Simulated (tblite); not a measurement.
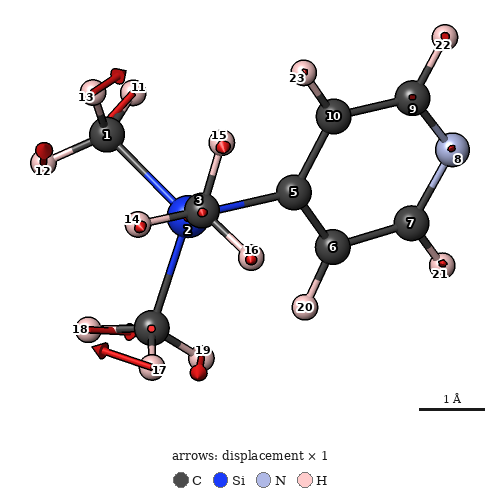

This is a relaxation of C8H13NSi. The starting structure is drawn; red arrows show the displacements, at their true length. The two geometries are superimposed by the best rigid fit.

A ball-and-stick model, seen at a tilt.

Method: GFN2-xTB geometry optimisation, gas phase in tblite 0.8.0. 

Q: Which element moves most?

A: Hydrogen: up to 1.16 Å, against 0.16 Å for carbon.

Q: What happened in the run?

A: After 175 geometry steps the energy has fallen by 14.7 kcal/mol. An H atom moves most after the best rigid fit: 1.16 Å. Largest moves by element: H 1.16 Å, C 0.16 Å, Si 0.12 Å, N 0.10 Å. Among the contacts that change: C–H 1.146 → 1.086 Å, C–Si 1.849 → 1.908 Å, C–H 1.121 → 1.086 Å, C–N 1.349 → 1.322 Å. Among the angles between lasting bonds that change: Si–C–H 105.0° → 111.3°, H–C–H 113.5° → 107.6°, H–C–H 113.1° → 107.5°. Among other motions, torsion angles change about C–Si by about 60°, C–Si by about 55°.
